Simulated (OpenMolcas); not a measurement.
**AlF₄ (charge −1): geometry relaxation (part 1 of 4)**

- system: AlF₄, charge −1
- method: CASSCF/ANO-XS-VDZP, DKH2 (OpenMolcas 26.06)

The geometry comes from this level: PBE0-D4/def2-TZVPD.

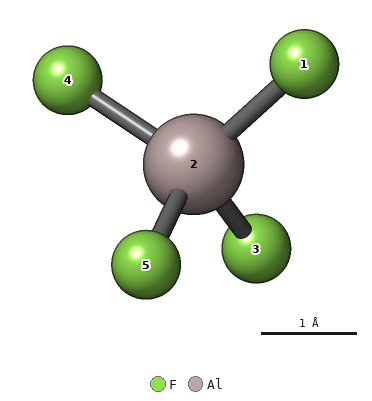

*The input geometry (ball-and-stick view, seen at a tilt; atoms are numbered from 1 in the order of the input). Sticks mark near contacts.*

Bond lengths as drawn: Al–F 1.69 Å.

Input
```
* AlF4 CASSCF
&GATEWAY
COORD
5
bohr
F     -0.19180720    -0.55557948     3.13694537
Al     0.00000000     0.00000000     0.00000000
F     -2.53790219     1.69281666    -0.93768210
F      0.06519555    -2.77770843    -1.57036241
F      2.66432486     1.64047125    -0.62890085
BASIS=ANO-XS-VDZP
GROUP=NoSym
RICD
>>> COPY $CurrDir/step2.RasOrb $Project.RasOrb
>>> EXPORT MOLCAS_MAXITER=40
>>> Do While
&SEWARD
RELATIVISTIC=R02E00
&RASSCF
FILEORB=$Project.RasOrb
SPIN=1
NACTEL=6 0 0
INACTIVE=22
RAS2=6
ORBLISTING=Nothing
ORBAPPEAR=Compact
&SLAPAF
>>> EndDo
```

Launched with:
```bash
export MOLCAS_MEM=1860
pymolcas step6.inp > step6.log
```

Log
```
--- Start Module: gateway ---

                                              &GATEWAY

                       available to each process: 1.9 GB of memory, 1 thread

++    Symmetry information:
      ---------------------

                    Character Table for C1

                             E
                    a        1  x, y, xy, Rz, z, xz, Ry, yz, Rx, I
--

++    Basis set information:
      ----------------------

      Basis set label: F.ANO-XS...3S2P1D.

      Electronic valence basis set:
      ------------------
      Associated Effective Charge   9.000000 au
      Associated Actual Charge      9.000000 au
      Nuclear Model: Finite nucleus - Gaussian distribution
        Gaussian exponent, Xi/bohr**(-2):  5.35469E+08

      Shell  nPrim  nBasis  Cartesian Spherical Contaminant
         s       8       3        X
         p       4       2        X
         d       1       1                 X

      Basis set label: AL.ANO-XS...4S3P1D.

      Electronic valence basis set:
      ------------------
      Associated Effective Charge  13.000000 au
      Associated Actual Charge     13.000000 au
      Nuclear Model: Finite nucleus - Gaussian distribution
        Gaussian exponent, Xi/bohr**(-2):  4.43360E+08

      Shell  nPrim  nBasis  Cartesian Spherical Contaminant
         s      11       4        X
         p       7       3        X
         d       1       1                 X

      Basis set label: F.ANO-XS...3S2P1D.

      Electronic valence basis set:
      ------------------
      Associated Effective Charge   9.000000 au
      Associated Actual Charge      9.000000 au
      Nuclear Model: Finite nucleus - Gaussian distribution
        Gaussian exponent, Xi/bohr**(-2):  5.35469E+08

      Shell  nPrim  nBasis  Cartesian Spherical Contaminant
         s       8       3        X
         p       4       2        X
         d       1       1                 X
--

++    Molecular structure info:
      -------------------------

                    ************************************************
                    **** Cartesian Coordinates / bohr, angstrom ****
                    ************************************************

     Center  Label                x              y              z                     x              y              z
        1      F1              -0.191807      -0.555579       3.136945             -0.101500      -0.294000       1.660000
        2      AL2              0.000000       0.000000       0.000000              0.000000       0.000000       0.000000
        3      F3              -2.537902       1.692817      -0.937682             -1.343000       0.895800      -0.496200
        4      F4               0.065196      -2.777708      -1.570362              0.034500      -1.469900      -0.831000
        5      F5               2.664325       1.640471      -0.628901              1.409900       0.868100      -0.332800

                    ***************************************
                    *    InterNuclear Distances / bohr    *
                    ***************************************

               1 F1            2 AL2           3 F3            4 F4            5 F5
    1 F1       0.000000
    2 AL2      3.191533        0.000000
    3 F3       5.211721        3.191524        0.000000
    4 F4       5.211780        3.191544        5.211717        0.000000
    5 F5       5.211691        3.191440        5.211646        5.211730        0.000000

                    *******************************************
                    *    InterNuclear Distances / angstrom    *
                    *******************************************

               1 F1            2 AL2           3 F3            4 F4            5 F5
    1 F1       0.000000
    2 AL2      1.688887        0.000000
    3 F3       2.757924        1.688882        0.000000
    4 F4       2.757955        1.688892        2.757922        0.000000
    5 F5       2.757908        1.688837        2.757884        2.757929        0.000000
--

            Nuclear Potential Energy            239.89050612 au

--- Stop Module: gateway /rc=_RC_ALL_IS_WELL_ ---

>>> COPY step2.RasOrb step6.RasOrb

>>> EXPORT MOLCAS_MAXITER = 40

--- Start Module: seward ---

                                              &SEWARD

                       available to each process: 1.9 GB of memory, 1 thread

               SEWARD will generate:
                  Multipole Moment integrals up to order  2
                  Kinetic Energy integrals
                  Nuclear Attraction integrals (finite nuclei - Gaussian type)
                  One-Electron Hamiltonian integrals
                  Velocity integrals
                  Relativistic Douglas-Kroll-Hess integrals:
                    - Parametrization         : EXP
                    - DKH order of Hamiltonian: 2
                    - DKH order of Properties : 0
                         - multipole moment operators
                         - electric potential operators
                         - contact operators
                  Orbital angular momentum around ( -0.0000   0.0000   0.0000 )
                  Velocity quadrupole around ( -0.0000   0.0000   0.0000 )
                  RI decomposed two-electron repulsion integrals stored Cholesky style
                   - acCD auxiliary basis
                   - CD Threshold:   1.00E-04

                   Integrals are discarded if absolute value <: 1.00E-14
                   Integral cutoff threshold is set to       <: 1.00E-16

            Nuclear Potential Energy            239.89050612 au

      Basis set specifications :
      Symmetry species         a
      Basis functions           74

--- Stop Module: seward /rc=_RC_ALL_IS_WELL_ ---

--- Start Module: rasscf ---

                                              &RASSCF

                       available to each process: 1.9 GB of memory, 1 thread

      Header of the ONEINT file:
      --------------------------

      OrdInt status: non-squared

      Cartesian coordinates in angstrom:
      -----------------------------------------------------
      No.  Label        X            Y            Z
      -----------------------------------------------------
       1   F1        -0.10150000  -0.29400000   1.66000000
       2   AL2        0.00000000   0.00000000   0.00000000
       3   F3        -1.34300000   0.89580000  -0.49620000
       4   F4         0.03450000  -1.46990000  -0.83100000
       5   F5         1.40990000   0.86810000  -0.33280000
      -----------------------------------------------------
      Nuclear repulsion energy =  239.89050612

++    Wave function specifications:
      -----------------------------

      Number of closed shell electrons          44
      Number of electrons in active shells       6
      Max number of holes in RAS1 space          0
      Max nr of electrons in RAS3 space          0
      Number of inactive orbitals               22
      Number of active orbitals                  6
      Number of secondary orbitals              46
      Spin quantum number                      0.0
      State symmetry                             1
--

++    Orbital specifications:
      -----------------------

      Symmetry species                           1
                                                 a
      Frozen orbitals                            0
      Inactive orbitals                         22
      Active orbitals                            6
      RAS1 orbitals                              0
      RAS2 orbitals                              6
      RAS3 orbitals                              0
      Secondary orbitals                        46
      Deleted orbitals                           0
      Number of basis functions                 74
--

++    CI expansion specifications:
      ----------------------------

      Number of CSFs                           175
      Number of spin combinations              210
      Number of determinants                   400
      Number of root(s) required                 1
      Root chosen for geometry opt.              1
      CI root used                               1

      highest root included in the CI            1
      max. size of the explicit Hamiltonian    175
--

++    Optimization specifications:
      ----------------------------

      RASSCF algorithm: LK RI/DF
      Maximum number of macro iterations       200
      Maximum number of SX iterations          100
      Threshold for RASSCF energy            1.000E-08
      Threshold for max MO rotation          1.000E-01
      Threshold for max BLB element          1.000E-04
      Level shift parameter                  5.000E-01
      Make Quasi-Newton update
--

      The MO-coefficients are taken from the file:
      step6.RasOrb
      Title: RASSCF average (pseudo-natural) orbitals

      Total molecular charge   -1.00

      ************************************************************************************************************************
      *                                            Wave function control section                                             *
      ************************************************************************************************************************

                                         RASSCF iterations: Energy and convergence statistics
                                         ----------------------------------------------------

          iter iter root      energy       change     param      element    value   shift minimum  type update hh:mm:ss
 Nr of preliminary CI iterations:   1
        1   1  101    1  -640.80175767    0.00E+00  -5.31E-01*  25  41 1  1.45E-01*  0.00   0.00    SX    NO    0:00:00
 ###############################################################################
 ###    WARNING: Large orbital rotation.                                     ###
 ###############################################################################
      Molecular orbital  10 of symmetry 1 MO space 1  weight is    0.452154
 ###############################################################################
 ###    WARNING: Large orbital rotation.                                     ###
 ###############################################################################
      Molecular orbital  25 of symmetry 1 MO space 2  weight is    0.448349
 ###############################################################################
 ###    WARNING: Large orbital rotation.                                     ###
 ###############################################################################
      Molecular orbital  26 of symmetry 1 MO space 2  weight is    0.310355
        2   1  101    1  -640.85506101   -5.33E-02* -7.40E-01*  10  51 1  5.33E-02*  0.00   0.00    SX    NO    0:00:00
        3   1   33    1  -640.87148477   -1.64E-02*  6.37E-01*  10  25 1 -1.95E-02*  0.00   0.00    SX    NO    0:00:00
        4   1   17    1  -640.88176018   -1.03E-02* -3.29E-01*  10  25 1  1.81E-02*  0.00   0.00    SX    NO    0:00:00
        5   1   16    1  -640.89045570   -8.70E-03*  9.39E-02   10  25 1 -1.25E-02*  0.00   0.71    QN   YES    0:00:00
        6   1   13    1  -640.89317951   -2.72E-03*  4.60E-02   10  25 1 -5.60E-03*  0.00   1.55    LS   YES    0:00:00
        7   1   13    1  -640.89360733   -4.28E-04*  2.85E-02   25  41 1 -3.14E-03*  0.00   1.17    QN   YES    0:00:00
        8   1   12    1  -640.89389864   -2.91E-04*  8.31E-02   23  40 1  1.46E-03*  0.00   2.50    QN   YES    0:00:00
        9   1   12    1  -640.89456499   -6.66E-04*  5.89E-02   25  51 1 -3.48E-03*  0.00   1.92    LS   YES    0:00:00
       10   1   13    1  -640.89475402   -1.89E-04*  4.16E-02   25  51 1 -7.71E-03*  0.00   1.27    QN   YES    0:00:00
       11   1   13    1  -640.89506853   -3.15E-04*  1.20E-01*  25  51 1 -7.09E-03*  0.00   2.50    QN   YES    0:00:00
       12   1   13    1  -640.89576090   -6.92E-04* -4.78E-02   25  51 1 -4.03E-03*  0.00   1.43    QN   YES    0:00:00
       13   1   12    1  -640.89591893   -1.58E-04* -7.99E-03   10  26 1 -1.60E-03*  0.00   1.09    QN   YES    0:00:00
       14   1   11    1  -640.89593945   -2.05E-05* -9.46E-03   10  26 1 -8.54E-04*  0.00   1.12    QN   YES    0:00:00
       15   1   11    1  -640.89594608   -6.63E-06* -1.35E-02   10  24 1 -2.40E-04*  0.00   1.98    QN   YES    0:00:00
       16   1   11    1  -640.89595347   -7.39E-06* -1.31E-02   10  26 1  5.49E-04*  0.00   1.76    QN   YES    0:00:00
       17   1   11    1  -640.89595886   -5.39E-06* -9.39E-03   10  26 1  6.62E-04*  0.00   1.74    LS   YES    0:00:00
       18   1   11    1  -640.89596003   -1.16E-06*  1.92E-03   10  26 1  7.44E-04*  0.00   1.03    QN   YES    0:00:00
       19   1   10    1  -640.89596159   -1.56E-06*  1.69E-03   10  26 1  3.20E-04*  0.00   1.88    LS   YES    0:00:00
       20   1    9    1  -640.89596202   -4.35E-07*  2.80E-04   25  29 1  8.38E-05   0.00   0.99    QN   YES    0:00:00
       21   1    8    1  -640.89596206   -3.80E-08* -1.31E-04   10  41 1  3.31E-05   0.00   1.23    QN   YES    0:00:00
       22   1    6    1  -640.89596207   -9.36E-09   6.06E-05   25  51 1 -7.63E-06   0.00   0.98    QN   YES    0:00:00
      Convergence after 22 iterations
       23   1    6    1  -640.89596207   -4.72E-10   6.06E-05   10  51 1  8.61E-06   0.00   0.98    QN   YES    0:00:00

      ************************************************************************************************************************
                                                      Wave function printout:
                       occupation of active orbitals, and spin coupling of open shells (u,d: Spin up or down)
      ************************************************************************************************************************

      Note: transformation to natural orbitals
      has been made, which may change the order of the CSFs.

      printout of CI-coefficients larger than  0.05 for root  1
      energy=    -640.895962
      conf/sym  111111     Coeff  Weight
             1  222000  -0.98684 0.97385
            11  220200   0.05545 0.00307
            18  2udud0  -0.05202 0.00271
            31  202020   0.06228 0.00388
            39  ud20ud   0.05202 0.00271
            46  022002   0.05545 0.00307
            51  u2ud0d  -0.05255 0.00276

      Natural orbitals and occupation numbers for root  1
      sym 1:   1.982724   1.981319   1.982724   0.017172   0.018889   0.017172

      ************************************************************************************************************************
      *                                                    Final results                                                     *
      ************************************************************************************************************************

++    Final optimization conditions:
      ------------------------------

      Average CI energy                            -640.89596207
      RASSCF energy for state  1                   -640.89596207
      Super-CI energy                                -0.00000000
      RASSCF energy change                           -0.00000000
      Max change in MO coefficients               5.761E-05
      Max non-diagonal density matrix element     6.064E-05
      Maximum BLB matrix element                  8.611E-06
      (orbital pair  10,  51 in symmetry   1)
      Norm of electronic gradient            1.986E-05
--

      Final state energy(ies):
      ------------------------

::    RASSCF root number  1 Total energy:   -640.89596207
      Von Neumann Entropy (Root   1) =  0.21962

      Mulliken population analysis for root number:  1
      -----------------------------------------------

++    Molecular charges:
      ------------------

      Mulliken charges per centre
      ---------------------------

                F1      AL2     F3      F4      F5
      Total    9.6117 11.6150  9.6117  9.5500  9.6116

      N-E     -0.6117  1.3850 -0.6117 -0.5500 -0.6116

      Total electronic charge=   50.000000

      Total            charge=   -1.000000
--
```

Run time: the OpenMolcas run behind this (5 atoms in its input) took 12 s of wall time on one thread of Intel Xeon 6975P-C (Granite Rapids). The host was shared with other jobs, which can slow a run.
